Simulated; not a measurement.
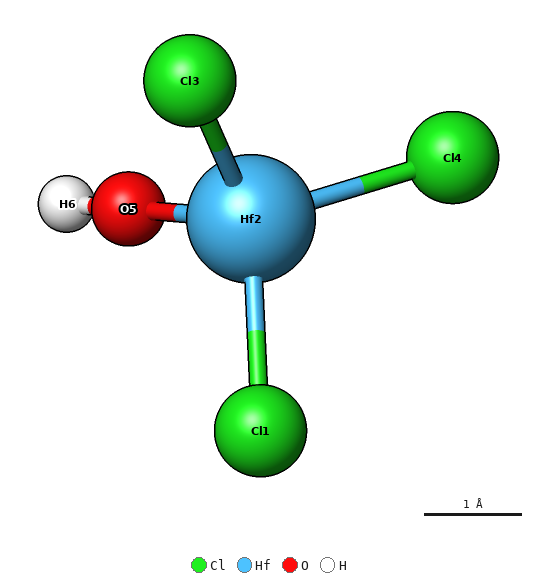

The input geometry (ball-and-stick view, seen at a tilt; atoms are numbered from 1 in the order of the input). Sticks mark near contacts. Bond lengths as drawn: Cl–Hf 2.34 Å, Hf–O 1.88 Å and H–O 0.95 Å.

## Geometry relaxation, with input and output: HfHCl3O (charge +1)

HfHCl3O, charge +1, multiplicity 2, computed with r2SCAN/def2-SVP, UKS, core potentials def2-SVP.

The geometry comes from this level: PBE0-D4/def2-TZVP. Figures and captions count atoms from 1; the log counts them from 0 in places.

The input
```yaml
basis:
  gaussian: {orbitals: def2-SVP}
crystal:
  periodic: [false, false, false]
  atoms:
    - symbol: Cl
      position_ang: [0.876760, -0.101050, -2.336560]
    - symbol: Hf
      position_ang: [-0.022850, -0.350510, -0.194310]
    - symbol: Cl
      position_ang: [-2.262380, -0.999350, -0.349730]
    - symbol: Cl
      position_ang: [1.185990, -1.965090, 0.985740]
    - symbol: O
      position_ang: [0.084060, 1.291990, 0.717110]
    - symbol: H
      position_ang: [0.138420, 2.124020, 1.177740]
total_charge: 1
magnetization: {spin_polarized: true, initial_magnetization: 1}
hamiltonian: {xc: {name: r2SCAN}}
relax: {}
```

Hardware: 1 thread of Intel Xeon (Granite Rapids), 64 GiB of memory available, shared host.

Run as:
```bash
dft run in.yaml --threads 1 --pin off --max-ram 3480MiB --events-out events.jsonl --progress --plain --runs-dir runs
```

Log
```
The last accepted step is kept in runs//last_step.txt (removed where the run ends without a failure and the disk answers)
Functional definition: r2SCAN
  name "r2SCAN"
  parameter k0 = 0.174
  parameter k1 = 0.065
  parameter a1 = 4.9479
  exchange = r2scan_x(k0 = k0, k1 = k1, a1 = a1)
  correlation = r2scan_c
1100 factors; their error is unknown
mean field evaluation 1: about -40909.3951 eV, gradient 5.3e1 eV
mean field evaluation 2: about -40776.3573 eV, gradient 1.5e2 eV
mean field evaluation 4: about -40918.8534 eV, gradient 1.1e1 eV
mean field evaluation 8: about -40919.3871 eV, gradient 7.2e0 eV
mean field evaluation 16: about -40919.8101 eV, gradient 3.5e-1 eV
mean field evaluation 32: about -40919.7245 eV, gradient 2.1e-3 eV
mean field evaluation 64: about -40919.7162 eV, gradient 3.6e-2 eV
mean field evaluation 96: about -40919.7245 eV, gradient 2.8e-6 eV
mean field evaluation 128: about -40919.6736 eV, gradient 4.8e-2 eV
mean field -40919.72451864 eV, -1503.7721396745 hartree, gradient 5.3e-6 eV, S^2 0.754604; 10 other end points of the search recorded, 0 dependent functions left out
the calculation of the forces begins
reference -40919.72455445 eV, -1503.7721409904 hartree; 36, 35 occupied and 69, 70 virtual orbitals, 1100 factors
relax step   1: F+E_penalty+E_count = -40919.72451864 eV  Δ(F+E_penalty+E_count) = +0.000e0 eV  max|allowed force component| = 7.703e-1 eV/Å  Δτ_max = 0.0000 Å  (563 SCF iters, accepted)
these checks for a lower state are left out or cut short: starts, cluster_reference, orbital_swaps, neighbouring_geometries, increment
1100 factors; their error is unknown
mean field evaluation 160: about -40919.7843 eV, gradient 1.3e-5 eV
mean field -40919.78429626 eV, -1503.7743364616 hartree, gradient 6.5e-8 eV, S^2 0.755157; 1 other end points of the search recorded, 0 dependent functions left out
[... from here on the field's lines of each further geometry are left out, up to the last ...]
relax step   2: F+E_penalty+E_count = -40919.78429626 eV  Δ(F+E_penalty+E_count) = -5.978e-2 eV  max|allowed force component| = 6.082e-1 eV/Å  Δτ_max = 0.0893 Å  (195 SCF iters, accepted)
relax step   3: F+E_penalty+E_count = -40919.79830237 eV  Δ(F+E_penalty+E_count) = -1.401e-2 eV  max|allowed force component| = 1.259e-1 eV/Å  Δτ_max = 0.0512 Å  (90 SCF iters, accepted)
relax step   4: F+E_penalty+E_count = -40919.80212269 eV  Δ(F+E_penalty+E_count) = -3.820e-3 eV  max|allowed force component| = 9.173e-2 eV/Å  Δτ_max = 0.0443 Å  (84 SCF iters, accepted)
relax step   5: F+E_penalty+E_count = -40919.80320784 eV  Δ(F+E_penalty+E_count) = -1.085e-3 eV  max|allowed force component| = 4.598e-2 eV/Å  Δτ_max = 0.0305 Å  (85 SCF iters, accepted)
relax step   6: F+E_penalty+E_count = -40919.80344190 eV  Δ(F+E_penalty+E_count) = -2.341e-4 eV  max|allowed force component| = 1.459e-2 eV/Å  Δτ_max = 0.0269 Å  (79 SCF iters, accepted)
relax step   7: F+E_penalty+E_count = -40919.80350175 eV  Δ(F+E_penalty+E_count) = -5.986e-5 eV  max|allowed force component| = 1.339e-2 eV/Å  Δτ_max = 0.0074 Å  (75 SCF iters, accepted)
relax step   8: F+E_penalty+E_count = -40919.80439967 eV  Δ(F+E_penalty+E_count) = -8.979e-4 eV  max|allowed force component| = 1.776e-1 eV/Å  Δτ_max = 0.1973 Å  (102 SCF iters, accepted)
relax step   9: F+E_penalty+E_count = -40919.80968873 eV  Δ(F+E_penalty+E_count) = -5.289e-3 eV  max|allowed force component| = 1.992e-1 eV/Å  Δτ_max = 0.0433 Å  (75 SCF iters, accepted)
relax step  10: F+E_penalty+E_count = -40919.84497448 eV  Δ(F+E_penalty+E_count) = -3.529e-2 eV  max|allowed force component| = 3.326e-1 eV/Å  Δτ_max = 0.1950 Å  (80 SCF iters, accepted)
relax step  11: F+E_penalty+E_count = -40919.88952720 eV  Δ(F+E_penalty+E_count) = -4.455e-2 eV  max|allowed force component| = 2.588e-1 eV/Å  Δτ_max = 0.1958 Å  (49 SCF iters, accepted)
relax step  12: F+E_penalty+E_count = -40919.89341584 eV  Δ(F+E_penalty+E_count) = -3.889e-3 eV  max|allowed force component| = 2.258e-1 eV/Å  Δτ_max = 0.0829 Å  (46 SCF iters, accepted)
relax step  13: F+E_penalty+E_count = -40919.89618457 eV  Δ(F+E_penalty+E_count) = -2.769e-3 eV  max|allowed force component| = 9.552e-2 eV/Å  Δτ_max = 0.0475 Å  (39 SCF iters, accepted)
relax step  14: F+E_penalty+E_count = -40919.89688710 eV  Δ(F+E_penalty+E_count) = -7.025e-4 eV  max|allowed force component| = 9.706e-2 eV/Å  Δτ_max = 0.0321 Å  (39 SCF iters, accepted)
relax step  15: F+E_penalty+E_count = -40919.89774563 eV  Δ(F+E_penalty+E_count) = -8.585e-4 eV  max|allowed force component| = 4.112e-2 eV/Å  Δτ_max = 0.0165 Å  (38 SCF iters, accepted)
relax step  16: F+E_penalty+E_count = -40919.89841914 eV  Δ(F+E_penalty+E_count) = -6.735e-4 eV  max|allowed force component| = 6.020e-2 eV/Å  Δτ_max = 0.0155 Å  (38 SCF iters, accepted)
relax step  17: F+E_penalty+E_count = -40919.89926177 eV  Δ(F+E_penalty+E_count) = -8.426e-4 eV  max|allowed force component| = 3.084e-2 eV/Å  Δτ_max = 0.0228 Å  (38 SCF iters, accepted)
the calculation of the forces begins
reference -40919.89931686 eV, -1503.7785633908 hartree; 36, 35 occupied and 69, 70 virtual orbitals, 1100 factors
relax step  18: F+E_penalty+E_count = -40919.89928231 eV  Δ(F+E_penalty+E_count) = -2.054e-5 eV  max|allowed force component| = 9.459e-3 eV/Å  Δτ_max = 0.0019 Å  (39 SCF iters, accepted)
1100 factors; their error is unknown
mean field evaluation 384: about -40909.3980 eV, gradient 5.3e1 eV
mean field evaluation 416: about -40918.0438 eV, gradient 4.0e0 eV
```

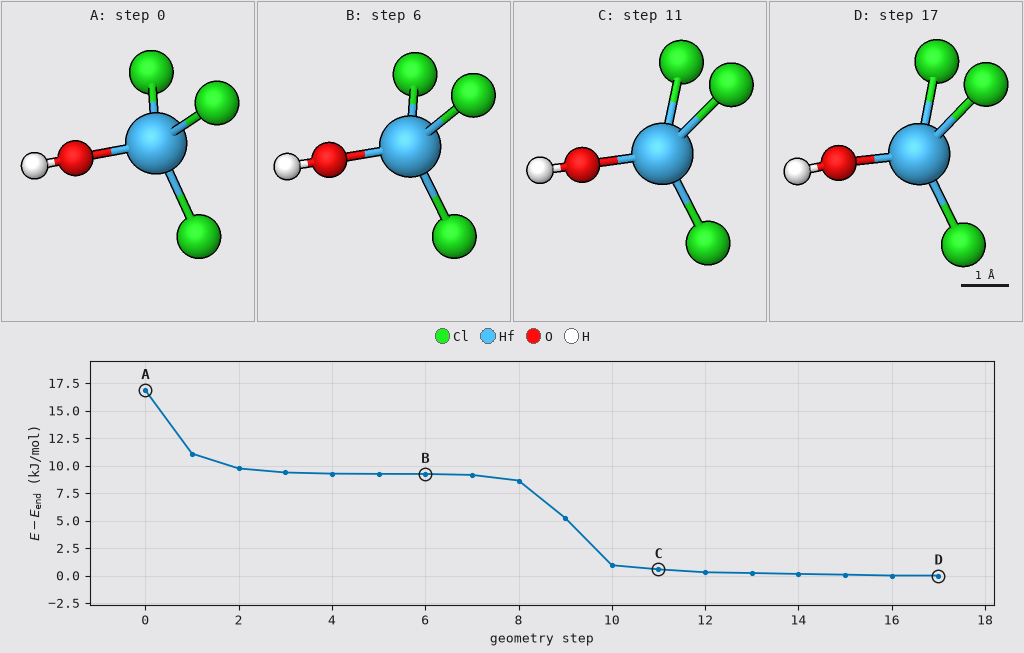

Frames of the relaxation (ball-and-stick view, seen at a tilt) above the curves, on which the letters mark them (the first geometry is step 0 here and step 1 in the log).

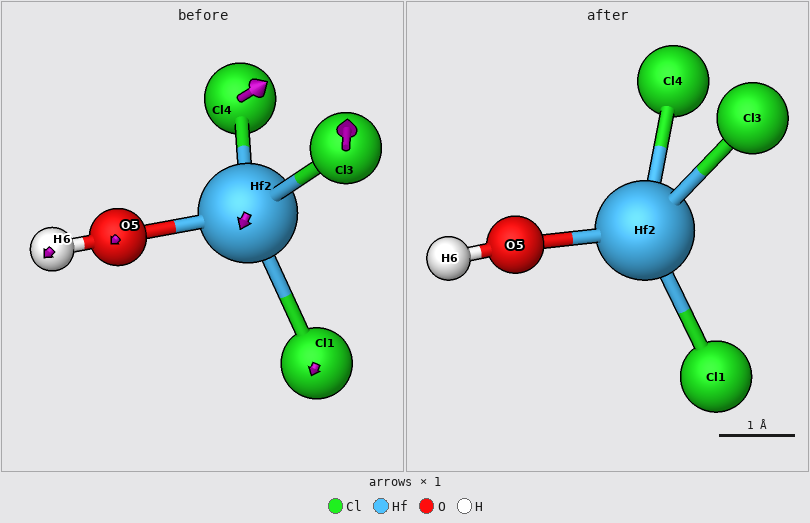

Before (left) and after (right) the relaxation, at one scale (ball-and-stick view, seen at a tilt). The pink arrows give the displacements, at true length. The energy falls by 16.9 kJ/mol in 17 geometry steps. The largest force component goes from 0.77 to 0.0095 eV/Å. The largest moves after the best rigid fit, 0.61 Å, are those of Cl3 and Cl4. By element the largest moves are Cl 0.61 Å, Hf 0.25 Å, H 0.17 Å, O 0.15 Å. Among the contacts that change: Hf2–Cl3 2.337 → 2.438 Å, Cl1–Hf2 2.337 → 2.305 Å, O5–H6 0.953 → 0.968 Å, Hf2–O5 1.881 → 1.867 Å. Among the angles that change: Cl3–Hf2–Cl4 109.7° → 72.0°, Cl1–Hf2–Cl3 109.7° → 116.7°, Cl1–Hf2–O5 109.2° → 114.5°. (Atoms are counted from 1 in the order of the input.)

```
mean field -40919.89928231 eV, -1503.7785621208 hartree, gradient 1.2e-5 eV, S^2 0.755537; 7 other end points of the search recorded, 0 dependent functions left out
the calculation of the forces begins
reference -40919.89931686 eV, -1503.7785633908 hartree; 36, 35 occupied and 69, 70 virtual orbitals, 1100 factors
Total energy: -40919.89931686 eV, -1503.7785633908 hartree
Atom 0 at     0.969588     0.046770    -2.414935 Å, force     0.000963     0.000094    -0.002613 eV/Å
Atom 1 at     0.077347    -0.140920    -0.298400 Å, force    -0.001178    -0.003215     0.001036 eV/Å
Atom 2 at    -1.971159    -1.446040    -0.085050 Å, force     0.000167    -0.000060    -0.000197 eV/Å
Atom 3 at     0.605143    -2.177000     0.934544 Å, force    -0.000045    -0.000400    -0.000219 eV/Å
Atom 4 at     0.127397     1.431895     0.705879 Å, force    -0.000588    -0.005878    -0.002479 eV/Å
Atom 5 at     0.191686     2.285306     1.157952 Å, force     0.000682     0.009459     0.004473 eV/Å
Dipole moment:    -0.061193     0.380345     0.426331 e Å
```

Trajectory as extended XYZ (Å, eV, eV/Å), 18 frames, from step=1 to step=18
```
6
Properties=species:S:1:pos:R:3:forces:R:3 step=1 energy=-40919.72452
Cl    0.8768   -0.1011   -2.3366    0.3115   0.0333  -0.5776
Hf   -0.0228   -0.3505   -0.1943    0.0186   0.6997   0.3465
Cl   -2.2624   -0.9993   -0.3497   -0.6139  -0.2317   0.0089
Cl    1.1860   -1.9651    0.9857    0.3185  -0.5358   0.2616
O     0.0841    1.2920    0.7171   -0.0850  -0.7357  -0.4670
H     0.1384    2.1240    1.1777    0.0504   0.7703   0.4275
6
Properties=species:S:1:pos:R:3:forces:R:3 step=2 energy=-40919.78430
Cl    0.9466   -0.0971   -2.3595   -0.0546  -0.0630   0.1625
Hf   -0.0230   -0.3252   -0.1832   -0.0145   0.4389   0.1733
Cl   -2.3076   -1.0286   -0.2995    0.1809   0.0045   0.0128
Cl    1.1904   -2.0489    0.9553   -0.0960   0.0973  -0.1076
O     0.0715    1.3267    0.7129   -0.0260  -0.6082  -0.3166
H     0.1220    2.1731    1.1741    0.0101   0.1304   0.0756
6
Properties=species:S:1:pos:R:3:forces:R:3 step=3 energy=-40919.79830
Cl    0.9631   -0.1271   -2.3447   -0.0116  -0.0314   0.0514
Hf   -0.0312   -0.2940   -0.1824   -0.0299   0.1259   0.0091
Cl   -2.2891   -1.0578   -0.2858    0.0589  -0.0106   0.0059
Cl    1.1631   -2.0493    0.9120   -0.0256   0.0267  -0.0293
O     0.0697    1.3411    0.7166    0.0068  -0.0950  -0.0330
H     0.1244    2.1872    1.1844    0.0013  -0.0157  -0.0041
6
Properties=species:S:1:pos:R:3:forces:R:3 step=4 energy=-40919.80212
Cl    0.9804   -0.1638   -2.3419    0.0023  -0.0009   0.0242
Hf   -0.0482   -0.2608   -0.1938   -0.0142  -0.0774  -0.0552
Cl   -2.2796   -1.0948   -0.2790    0.0211   0.0037   0.0127
Cl    1.1389   -2.0306    0.8800   -0.0140   0.0155  -0.0147
O     0.0717    1.3558    0.7269    0.0063   0.0917   0.0494
H     0.1367    2.1942    1.2079   -0.0014  -0.0326  -0.0165
6
Properties=species:S:1:pos:R:3:forces:R:3 step=5 energy=-40919.80321
Cl    1.0086   -0.1681   -2.3324    0.0072   0.0010  -0.0020
Hf   -0.0582   -0.2518   -0.2051   -0.0060  -0.0406  -0.0301
Cl   -2.2794   -1.1085   -0.2518   -0.0039  -0.0030   0.0062
Cl    1.1224   -2.0289    0.8558    0.0009  -0.0057   0.0008
O     0.0689    1.3612    0.7242   -0.0006   0.0460   0.0197
H     0.1377    2.1960    1.2093    0.0024   0.0023   0.0054
6
Properties=species:S:1:pos:R:3:forces:R:3 step=6 energy=-40919.80344
Cl    1.0321   -0.1693   -2.3275   -0.0046   0.0009   0.0025
Hf   -0.0644   -0.2446   -0.2151    0.0077   0.0069   0.0020
Cl   -2.2786   -1.1207   -0.2278    0.0003  -0.0005  -0.0011
Cl    1.1070   -2.0311    0.8383   -0.0012  -0.0004   0.0026
O     0.0663    1.3668    0.7214   -0.0057  -0.0127  -0.0146
H     0.1377    2.1988    1.2108    0.0035   0.0059   0.0087
6
Properties=species:S:1:pos:R:3:forces:R:3 step=7 energy=-40919.80350
Cl    1.0266   -0.1658   -2.3311   -0.0044   0.0009   0.0042
Hf   -0.0616   -0.2455   -0.2148    0.0134   0.0045  -0.0044
Cl   -2.2760   -1.1213   -0.2312   -0.0031  -0.0028   0.0009
Cl    1.1051   -2.0316    0.8451   -0.0032  -0.0010   0.0019
O     0.0674    1.3660    0.7212   -0.0050  -0.0012  -0.0066
H     0.1384    2.1981    1.2108    0.0024  -0.0004   0.0040
6
Properties=species:S:1:pos:R:3:forces:R:3 step=8 energy=-40919.80440
Cl    0.9042   -0.0611   -2.4320   -0.0752  -0.0305   0.1776
Hf    0.0175   -0.2580   -0.2220    0.1376  -0.0564  -0.1512
Cl   -2.1895   -1.1617   -0.2870    0.0358  -0.0131   0.0205
Cl    1.0137   -2.0559    1.0183   -0.0918   0.0923  -0.0778
O     0.0987    1.3542    0.7088    0.0200   0.1644   0.1456
H     0.1555    2.1825    1.2139   -0.0265  -0.1565  -0.1148
6
Properties=species:S:1:pos:R:3:forces:R:3 step=9 energy=-40919.80969
Cl    0.9067   -0.0606   -2.4441   -0.0774  -0.0206   0.1992
Hf    0.0255   -0.2420   -0.2340    0.1575  -0.0296  -0.1860
Cl   -2.1625   -1.1897   -0.2705    0.0099  -0.0236   0.0291
Cl    0.9706   -2.0590    1.0155   -0.0818   0.0695  -0.0630
O     0.1025    1.3641    0.7103    0.0158   0.1342   0.1247
H     0.1572    2.1874    1.2228   -0.0240  -0.1299  -0.1040
6
Properties=species:S:1:pos:R:3:forces:R:3 step=10 energy=-40919.84497
Cl    0.9634   -0.0548   -2.4691   -0.1346   0.0094   0.3326
Hf    0.0468   -0.1742   -0.2977    0.2273   0.3314  -0.2651
Cl   -2.0629   -1.3098   -0.1557   -0.0285  -0.0845   0.0476
Cl    0.7827   -2.0753    0.9662   -0.0590  -0.0737   0.0209
O     0.1120    1.4059    0.7077   -0.0056  -0.1783  -0.0827
H     0.1580    2.2081    1.2485    0.0004  -0.0045  -0.0533
6
Properties=species:S:1:pos:R:3:forces:R:3 step=11 energy=-40919.88953
Cl    0.9963    0.0225   -2.4693   -0.0446  -0.0026   0.1004
Hf    0.0803   -0.1333   -0.3504    0.0336   0.2588   0.1123
Cl   -1.9634   -1.4241   -0.0461   -0.0691  -0.0106  -0.0472
Cl    0.5925   -2.1204    0.9558    0.0652  -0.0490   0.0056
O     0.1282    1.4306    0.6789    0.0022  -0.2235  -0.1117
H     0.1661    2.2248    1.2312    0.0126   0.0269  -0.0594
6
Properties=species:S:1:pos:R:3:forces:R:3 step=12 energy=-40919.89342
Cl    0.9567    0.0101   -2.3975    0.0402   0.0311  -0.0799
Hf    0.0666   -0.1253   -0.2834   -0.0568  -0.2258  -0.0587
Cl   -1.9729   -1.4632   -0.1056    0.0583   0.0400   0.0250
Cl    0.6162   -2.1806    0.9146   -0.0319   0.0530  -0.0043
O     0.1401    1.4687    0.6801   -0.0141   0.1298   0.1956
H     0.1932    2.2902    1.1918    0.0044  -0.0281  -0.0778
6
Properties=species:S:1:pos:R:3:forces:R:3 step=13 energy=-40919.89618
Cl    0.9645    0.0498   -2.4225   -0.0109  -0.0264   0.0229
Hf    0.0749   -0.1472   -0.3032    0.0403   0.0955  -0.0720
Cl   -1.9773   -1.4428   -0.0874    0.0011  -0.0160   0.0136
Cl    0.6128   -2.1633    0.9521   -0.0123  -0.0220   0.0006
O     0.1380    1.4419    0.6737   -0.0217  -0.0300   0.0924
H     0.1870    2.2617    1.1872    0.0036  -0.0012  -0.0575
6
Properties=species:S:1:pos:R:3:forces:R:3 step=14 energy=-40919.89689
Cl    0.9885    0.0287   -2.4256   -0.0098   0.0036   0.0038
Hf    0.0721   -0.1333   -0.3163    0.0053   0.0437   0.0284
Cl   -1.9718   -1.4417   -0.0617   -0.0179   0.0056  -0.0220
Cl    0.6021   -2.1616    0.9263    0.0213   0.0006   0.0083
O     0.1309    1.4450    0.6813   -0.0123  -0.0971   0.0061
H     0.1781    2.2628    1.1960    0.0133   0.0436  -0.0245
6
Properties=species:S:1:pos:R:3:forces:R:3 step=15 energy=-40919.89775
Cl    0.9760    0.0300   -2.4234   -0.0025   0.0036   0.0016
Hf    0.0734   -0.1360   -0.3087    0.0051   0.0157  -0.0106
Cl   -1.9736   -1.4420   -0.0781    0.0008   0.0000  -0.0025
Cl    0.6088   -2.1622    0.9339   -0.0002  -0.0030   0.0029
O     0.1330    1.4436    0.6847   -0.0127  -0.0411   0.0403
H     0.1823    2.2666    1.1916    0.0096   0.0249  -0.0317
6
Properties=species:S:1:pos:R:3:forces:R:3 step=16 energy=-40919.89842
Cl    0.9673    0.0401   -2.4194    0.0020  -0.0027  -0.0012
Hf    0.0754   -0.1393   -0.3018    0.0043  -0.0040  -0.0271
Cl   -1.9721   -1.4474   -0.0878    0.0053   0.0030   0.0050
Cl    0.6068   -2.1683    0.9402   -0.0032  -0.0012  -0.0021
O     0.1348    1.4407    0.6894   -0.0135   0.0071   0.0602
H     0.1879    2.2743    1.1794    0.0052  -0.0023  -0.0348
6
Properties=species:S:1:pos:R:3:forces:R:3 step=17 energy=-40919.89926
Cl    0.9706    0.0470   -2.4160   -0.0020  -0.0004   0.0040
Hf    0.0767   -0.1404   -0.2996   -0.0011  -0.0162  -0.0061
Cl   -1.9715   -1.4465   -0.0841    0.0031   0.0026  -0.0013
Cl    0.6048   -2.1754    0.9353    0.0000   0.0023  -0.0026
O     0.1278    1.4316    0.7054   -0.0029  -0.0192  -0.0092
H     0.1916    2.2837    1.1589    0.0030   0.0308   0.0152
6
Properties=species:S:1:pos:R:3:forces:R:3 step=18 energy=-40919.89928
Cl    0.9696    0.0468   -2.4149    0.0010   0.0001  -0.0026
Hf    0.0773   -0.1409   -0.2984   -0.0012  -0.0032   0.0010
Cl   -1.9712   -1.4460   -0.0851    0.0002  -0.0001  -0.0002
Cl    0.6051   -2.1770    0.9345    0.0000  -0.0004  -0.0002
O     0.1274    1.4319    0.7059   -0.0006  -0.0059  -0.0025
H     0.1917    2.2853    1.1580    0.0007   0.0095   0.0045
```

Results in brief

```json
{"quantity": "outcome", "value": "converged"}
{"quantity": "total energy", "value": "−1503.778563 hartree"}
{"quantity": "basis functions", "value": "105"}
{"quantity": "largest force", "value": "0.010 eV/Å"}
{"quantity": "⟨S²⟩", "value": "0.756"}
{"quantity": "SCF solution under orbital rotations", "value": "stable"}
{"quantity": "wall time", "value": "6.9 min"}
{"quantity": "peak memory", "value": "0.37 GiB"}
```
